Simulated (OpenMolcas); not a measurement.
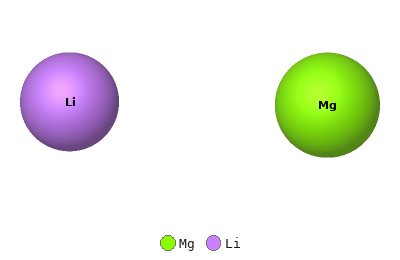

The molecule at the reference distance of 2.893 Å.

# Relativistic diatomic calculation: MgLi⁺ (part 1 of 2)

- system: MgLi⁺.
- method: SA-CASSCF(2,8)/XMS-CASPT2 + RASSI spin-orbit (X2C scalar, AMFI), ANO-RCC-VTZP (OpenMolcas)

### The input
```
&GATEWAY
Coord
2
angstrom
Mg 0.0 0.0 0.0
Li 0.0 0.0 2.8930
Basis=ANO-RCC-VTZP
Group=XY
RX2C
AMFI
ANGMom
0.0 0.0 0.0
RICD
&SEWARD
&GUESSORB
&RASSCF
FileOrb=$CurrDir/o11.orb
Symmetry=1
Spin=1
nActEl=2 0 0
Inactive=4 2
RAS2=4 4
CIRoot=3 3 1
Linear
Iterations=120 100
OrbListing=Nothing
PRWF=0.15
>>COPY $Project.RasOrb $CurrDir/o11.orb
>>COPY $Project.rasscf.h5 $CurrDir/r11.h5
&CASPT2
XMultistate=all
Imaginary=0.2
IPEA=0.25
MaxIter=40
>>COPY $Project.JobMix JOB001
&RASSCF
CIOnly
FileOrb=$CurrDir/ref.orb
Symmetry=1
Spin=3
nActEl=2 0 0
Inactive=4 2
RAS2=4 4
CIRoot=2 2 1
Linear
Iterations=120 100
OrbListing=Nothing
PRWF=0.15
>>COPY $Project.RasOrb $CurrDir/o31.orb
>>COPY $Project.rasscf.h5 $CurrDir/r31.h5
&CASPT2
XMultistate=all
Imaginary=0.2
IPEA=0.25
MaxIter=40
>>COPY $Project.JobMix JOB002
&RASSCF
FileOrb=$CurrDir/o32.orb
Symmetry=2
Spin=3
nActEl=2 0 0
Inactive=4 2
RAS2=4 4
CIRoot=4 4 1
Linear
Iterations=120 100
OrbListing=Nothing
PRWF=0.15
>>COPY $Project.RasOrb $CurrDir/o32.orb
>>COPY $Project.rasscf.h5 $CurrDir/r32.h5
&CASPT2
XMultistate=all
Imaginary=0.2
IPEA=0.25
MaxIter=40
>>COPY $Project.JobMix JOB003
&RASSCF
CIOnly
FileOrb=$CurrDir/ref.orb
Symmetry=2
Spin=1
nActEl=2 0 0
Inactive=4 2
RAS2=4 4
CIRoot=4 4 1
Linear
Iterations=120 100
OrbListing=Nothing
PRWF=0.15
>>COPY $Project.RasOrb $CurrDir/o12.orb
>>COPY $Project.rasscf.h5 $CurrDir/r12.h5
&CASPT2
XMultistate=all
Imaginary=0.2
IPEA=0.25
MaxIter=40
>>COPY $Project.JobMix JOB004
&RASSI
Nr of JobIphs=4 3 2 4 4
1 2 3
1 2
1 2 3 4
1 2 3 4
SpinOrbit
EJob
Omega
MEES
MESO
Properties=4
'AngMom' 3 'Mltpl  1' 1 'Mltpl  1' 2 'Mltpl  1' 3
Thrs=1.0d-4
>>COPY $Project.rassi.h5 $CurrDir/so.h5
```

The first orbital files come from an earlier step.

Hardware: 1 thread of Arm Neoverse V2, 24 GiB of memory available, shared host.

Command:
```bash
pymolcas m.inp (one call a module block, same work directory)
```

### Log (extracts)
```
++    Wave function specifications:
      Number of closed shell electrons          12
      Number of electrons in active shells       2
      Number of inactive orbitals                6
      Number of active orbitals                  8
      Number of secondary orbitals              50
      Spin quantum number                      0.0
      State symmetry                             1
++    Orbital specifications:
      Symmetry species                           1   2
                                                 a   b
      Frozen orbitals                            0   0
      Inactive orbitals                          4   2
      Active orbitals                            4   4
      RAS2 orbitals                              4   4
      Secondary orbitals                        26  24
      Number of basis functions                 34  30
      printout of CI-coefficients larger than  0.15 for root  1
      energy=    -207.215331
      conf/sym  1111 2222     Coeff  Weight
             5  0ud0 0000   0.18228 0.03322
             6  0020 0000  -0.93684 0.87767
             9  00ud 0000   0.16098 0.02592
      printout of CI-coefficients larger than  0.15 for root  2
      energy=    -207.063761
      conf/sym  1111 2222     Coeff  Weight
             6  0020 0000  -0.15491 0.02400
             9  00ud 0000  -0.96069 0.92292
      printout of CI-coefficients larger than  0.15 for root  3
      energy=    -207.015687
      conf/sym  1111 2222     Coeff  Weight
             5  0ud0 0000  -0.89605 0.80291
             6  0020 0000  -0.18129 0.03287
            10  0002 0000  -0.35115 0.12330
      Natural orbitals and occupation numbers for root  1
      sym 1:   0.000036   0.000772   1.863709   0.060724
      sym 2:   0.000308   0.000308   0.037072   0.037072
      Natural orbitals and occupation numbers for root  2
      sym 1:   0.002223   0.007274   1.142093   0.787845
      sym 2:   0.009356   0.009356   0.020926   0.020926
      Natural orbitals and occupation numbers for root  3
      sym 1:   0.004252   0.701753   0.982315   0.249243
      sym 2:   0.000032   0.000032   0.031186   0.031186
      RASSCF energy for state  3                   -207.01568672
::    RASSCF root number  1 Total energy:   -207.21533101
::    RASSCF root number  2 Total energy:   -207.06376087
::    RASSCF root number  3 Total energy:   -207.01568672
      Von Neumann Entropy (Root   1) =  0.46981
++    Wave function specifications:
      Number of closed shell electrons           6
      Number of electrons in active shells       2
      Number of inactive orbitals                3
      Number of active orbitals                  8
      Number of secondary orbitals              50
      Spin quantum number                      0.0
      State symmetry                             1
      Number of CSFs                            20
      Number of CASSCF root(s) available         3
      CASPT2 state passed to geometry opt.       3
      A file JOBMIX will be created
      This is a MULTI-STATE CASSCF reference
      Number of CI roots used                    3
      These are:                                 1   2   3
      Off-diagonal elements of Heff are computed
  FINAL CASPT2 RESULT:
      Reference energy:        -207.2153310071
      E2 (Non-variational):      -0.1864562469
      Shift correction:          -0.0002884720
      E2 (Variational):          -0.1867447188
      Total energy:            -207.4020757259
      Reference weight:           0.98253
  FINAL CASPT2 RESULT:
      Reference energy:        -207.0637608681
      E2 (Non-variational):      -0.1847421009
      Shift correction:          -0.0004818479
      E2 (Variational):          -0.1852239488
      Total energy:            -207.2489848169
      Reference weight:           0.98117
  FINAL CASPT2 RESULT:
      Reference energy:        -207.0156867214
      E2 (Non-variational):      -0.1825990092
      Shift correction:          -0.0003321739
      E2 (Variational):          -0.1829311831
      Total energy:            -207.1986179045
      Reference weight:           0.98305
       Total XMS-CASPT2 energies:
::    XMS-CASPT2 Root  1     Total energy:   -207.40222541
::    XMS-CASPT2 Root  2     Total energy:   -207.24858491
::    XMS-CASPT2 Root  3     Total energy:   -207.19886812
++    Wave function specifications:
      Number of closed shell electrons          12
      Number of electrons in active shells       2
      Number of inactive orbitals                6
      Number of active orbitals                  8
      Number of secondary orbitals              50
      Spin quantum number                      1.0
      State symmetry                             1
      printout of CI-coefficients larger than  0.15 for root  1
      energy=    -207.130615
      conf/sym  1111 2222     Coeff  Weight
             2  u0u0 0000   0.17268 0.02982
             3  0uu0 0000  -0.25414 0.06459
             6  00uu 0000   0.94161 0.88663
      printout of CI-coefficients larger than  0.15 for root  2
      energy=    -207.027453
      conf/sym  1111 2222     Coeff  Weight
             3  0uu0 0000   0.93313 0.87074
             5  0u0u 0000  -0.17605 0.03099
             6  00uu 0000   0.26784 0.07174
      Natural orbitals and occupation numbers for root  1
      sym 1:   0.000291   0.000291   0.993316   0.993316
      sym 2:   0.003197   0.003197   0.003197   0.003197
      Natural orbitals and occupation numbers for root  2
      sym 1:   0.001588   0.998313   0.998313   0.001588
      sym 2:   0.000050   0.000050   0.000050   0.000050
      RASSCF energy for state  2                   -207.02745275
::    RASSCF root number  1 Total energy:   -207.13061476
::    RASSCF root number  2 Total energy:   -207.02745275
      Von Neumann Entropy (Root   1) =  1.06602
++    Wave function specifications:
      Number of closed shell electrons           6
      Number of electrons in active shells       2
      Number of inactive orbitals                3
      Number of active orbitals                  8
      Number of secondary orbitals              50
      Spin quantum number                      1.0
      State symmetry                             1
      Number of CSFs                            12
      Number of CASSCF root(s) available         2
      CASPT2 state passed to geometry opt.       2
      A file JOBMIX will be created
      This is a MULTI-STATE CASSCF reference
      Number of CI roots used                    2
      These are:                                 1   2
      Off-diagonal elements of Heff are computed
  FINAL CASPT2 RESULT:
      Reference energy:        -207.1306148376
      E2 (Non-variational):      -0.1850221572
      Shift correction:          -0.0006736902
      E2 (Variational):          -0.1856958474
      Total energy:            -207.3163106849
      Reference weight:           0.98013
  FINAL CASPT2 RESULT:
      Reference energy:        -207.0274528252
      E2 (Non-variational):      -0.1853272080
      Shift correction:          -0.0009869660
      E2 (Variational):          -0.1863141740
      Total energy:            -207.2137669992
      Reference weight:           0.97840
       Total XMS-CASPT2 energies:
::    XMS-CASPT2 Root  1     Total energy:   -207.31659878
::    XMS-CASPT2 Root  2     Total energy:   -207.21347890
++    Wave function specifications:
      Number of closed shell electrons          12
      Number of electrons in active shells       2
      Number of inactive orbitals                6
      Number of active orbitals                  8
      Number of secondary orbitals              50
      Spin quantum number                      1.0
      State symmetry                             2
      printout of CI-coefficients larger than  0.15 for root  1
      energy=    -207.100895
      conf/sym  1111 2222     Coeff  Weight
            11  00u0 00u0   0.60995 0.37204
            12  00u0 000u   0.77800 0.60528
      printout of CI-coefficients larger than  0.15 for root  2
      energy=    -207.100895
      conf/sym  1111 2222     Coeff  Weight
            11  00u0 00u0  -0.77800 0.60528
            12  00u0 000u   0.60995 0.37204
      printout of CI-coefficients larger than  0.15 for root  3
      energy=    -206.993307
      conf/sym  1111 2222     Coeff  Weight
             9  00u0 u000  -0.26780 0.07172
            10  00u0 0u00   0.94447 0.89203
      printout of CI-coefficients larger than  0.15 for root  4
      energy=    -206.993307
      conf/sym  1111 2222     Coeff  Weight
             9  00u0 u000   0.94447 0.89203
            10  00u0 0u00   0.26780 0.07172
      Natural orbitals and occupation numbers for root  1
      sym 1:   0.000000   0.000000   0.993035   0.006965
      sym 2:   0.006965   0.000000  -0.000000   0.993035
      Natural orbitals and occupation numbers for root  2
      sym 1:   0.000000   0.000000   0.993035   0.006965
      sym 2:   0.000000   0.006965   0.993035   0.000000
      Natural orbitals and occupation numbers for root  3
      sym 1:   0.000000  -0.000000   0.979700   0.020300
      sym 2:   0.000000   0.979700   0.020300   0.000000
      Natural orbitals and occupation numbers for root  4
      sym 1:  -0.000000  -0.000000   0.979700   0.020300
      sym 2:   0.979700  -0.000000   0.000000   0.020300
      RASSCF energy for state  4                   -206.99330701
::    RASSCF root number  1 Total energy:   -207.10089488
::    RASSCF root number  2 Total energy:   -207.10089488
::    RASSCF root number  3 Total energy:   -206.99330701
::    RASSCF root number  4 Total energy:   -206.99330701
      Von Neumann Entropy (Root   1) =  1.05992
++    Wave function specifications:
      Number of closed shell electrons           6
      Number of electrons in active shells       2
      Number of inactive orbitals                3
      Number of active orbitals                  8
      Number of secondary orbitals              50
      Spin quantum number                      1.0
      State symmetry                             2
      Number of CSFs                            16
      Number of CASSCF root(s) available         4
      CASPT2 state passed to geometry opt.       4
      A file JOBMIX will be created
      This is a MULTI-STATE CASSCF reference
      Number of CI roots used                    4
      These are:                                 1   2   3   4
      Off-diagonal elements of Heff are computed
  FINAL CASPT2 RESULT:
      Reference energy:        -207.1008948797
      E2 (Non-variational):      -0.1834547945
      Shift correction:          -0.0003973900
      E2 (Variational):          -0.1838521845
      Total energy:            -207.2847470642
      Reference weight:           0.98204
  FINAL CASPT2 RESULT:
      Reference energy:        -207.1008948797
      E2 (Non-variational):      -0.1834547942
      Shift correction:          -0.0003973899
      E2 (Variational):          -0.1838521841
      Total energy:            -207.2847470639
      Reference weight:           0.98204
  FINAL CASPT2 RESULT:
      Reference energy:        -206.9933070063
      E2 (Non-variational):      -0.1844108457
      Shift correction:          -0.0004382107
      E2 (Variational):          -0.1848490564
      Total energy:            -207.1781560627
      Reference weight:           0.98152
  FINAL CASPT2 RESULT:
      Reference energy:        -206.9933070063
      E2 (Non-variational):      -0.1844108453
      Shift correction:          -0.0004382106
      E2 (Variational):          -0.1848490560
      Total energy:            -207.1781560623
      Reference weight:           0.98152
       Total XMS-CASPT2 energies:
::    XMS-CASPT2 Root  1     Total energy:   -207.28480197
::    XMS-CASPT2 Root  2     Total energy:   -207.28480196
::    XMS-CASPT2 Root  3     Total energy:   -207.17810116
::    XMS-CASPT2 Root  4     Total energy:   -207.17810116
++    Wave function specifications:
      Number of closed shell electrons          12
      Number of electrons in active shells       2
      Number of inactive orbitals                6
      Number of active orbitals                  8
      Number of secondary orbitals              50
      Spin quantum number                      0.0
      State symmetry                             2
      printout of CI-coefficients larger than  0.15 for root  1
      energy=    -206.975821
      conf/sym  1111 2222     Coeff  Weight
             8  0u00 000d   0.23068 0.05321
             9  00u0 d000  -0.55279 0.30558
            12  00u0 000d  -0.48394 0.23420
            16  000u 000d   0.58230 0.33907
      printout of CI-coefficients larger than  0.15 for root  2
      energy=    -206.975821
      conf/sym  1111 2222     Coeff  Weight
             7  0u00 00d0   0.23068 0.05321
            10  00u0 0d00  -0.55279 0.30558
            11  00u0 00d0  -0.48394 0.23420
            15  000u 00d0   0.58230 0.33907
      printout of CI-coefficients larger than  0.15 for root  3
      energy=    -206.968102
      conf/sym  1111 2222     Coeff  Weight
             9  00u0 d000   0.49707 0.24708
            12  00u0 000d  -0.77935 0.60739
            13  000u d000   0.19560 0.03826
            16  000u 000d  -0.26076 0.06799
      printout of CI-coefficients larger than  0.15 for root  4
      energy=    -206.968102
      conf/sym  1111 2222     Coeff  Weight
            10  00u0 0d00   0.49707 0.24708
            11  00u0 00d0  -0.77935 0.60739
            14  000u 0d00   0.19560 0.03826
            15  000u 00d0  -0.26076 0.06799
      Natural orbitals and occupation numbers for root  1
      sym 1:  -0.000000   0.000000   0.893907   0.106093
      sym 2:   0.106093  -0.000000   0.000000   0.893907
      Natural orbitals and occupation numbers for root  2
      sym 1:  -0.000000   0.000000   0.893907   0.106093
      sym 2:   0.000000   0.106093   0.893907   0.000000
      Natural orbitals and occupation numbers for root  3
      sym 1:   0.007947  -0.000000   0.992053  -0.000000
      sym 2:   0.007947   0.000000   0.000000   0.992053
      Natural orbitals and occupation numbers for root  4
      sym 1:   0.007947  -0.000000   0.992053   0.000000
      sym 2:  -0.000000   0.007947   0.992053  -0.000000
      RASSCF energy for state  4                   -206.96810238
::    RASSCF root number  1 Total energy:   -206.97582109
::    RASSCF root number  2 Total energy:   -206.97582109
::    RASSCF root number  3 Total energy:   -206.96810238
::    RASSCF root number  4 Total energy:   -206.96810238
      Von Neumann Entropy (Root   1) =  1.48802
++    Wave function specifications:
      Number of closed shell electrons           6
      Number of electrons in active shells       2
      Number of inactive orbitals                3
      Number of active orbitals                  8
      Number of secondary orbitals              50
      Spin quantum number                      0.0
      State symmetry                             2
      Number of CSFs                            16
      Number of CASSCF root(s) available         4
      CASPT2 state passed to geometry opt.       4
      A file JOBMIX will be created
      This is a MULTI-STATE CASSCF reference
      Number of CI roots used                    4
      These are:                                 1   2   3   4
      Off-diagonal elements of Heff are computed
  FINAL CASPT2 RESULT:
      Reference energy:        -206.9758211951
      E2 (Non-variational):      -0.1989566947
      Shift correction:          -0.0067878981
      E2 (Variational):          -0.2057445928
      Total energy:            -207.1815657879
      Reference weight:           0.94691
  FINAL CASPT2 RESULT:
      Reference energy:        -206.9758211946
      E2 (Non-variational):      -0.1989566944
      Shift correction:          -0.0067878978
      E2 (Variational):          -0.2057445921
      Total energy:            -207.1815657867
      Reference weight: SPIN-FREE ENERGIES:
  (Shifted by EMIN (a.u.) =       -207.4022254119)
 SF State       Relative EMIN(au)   Rel lowest level(eV)    D:o, cm**(-1)      Abs_M
     1             0.0000000000        0.0000000000              0.0000         0.0
     4             0.0856266312        2.3300193346          18792.8733         0.0
     6             0.1174234466        3.1952547596          25771.4677         1.0
     7             0.1174234466        3.1952547596          25771.4677         1.0
     2             0.1536404989        4.1807709575          33720.1918         0.0
     5             0.1887465084        5.1360541413          41425.0703         0.0
    10             0.1995767419        5.4307598100          43802.0319         1.0
    11             0.1995767426        5.4307598290          43802.0320         1.0
     3             0.2033572895        5.5336337496          44631.7661         0.0
    12             0.2231289194        6.0716472096          48971.1373         1.0
    13             0.2231289214        6.0716472626          48971.1378         1.0
     9             0.2241242503        6.0987315414          49189.5872         1.0
     8             0.2241242503        6.0987315414          49189.5872         1.0
```

(Continued in part 2.) Outcome of the run: converged.

Run time: the OpenMolcas run behind this (2 atoms in its input) needed 24 s on one thread of Arm Neoverse V2. The machine was shared, so the time is rough.
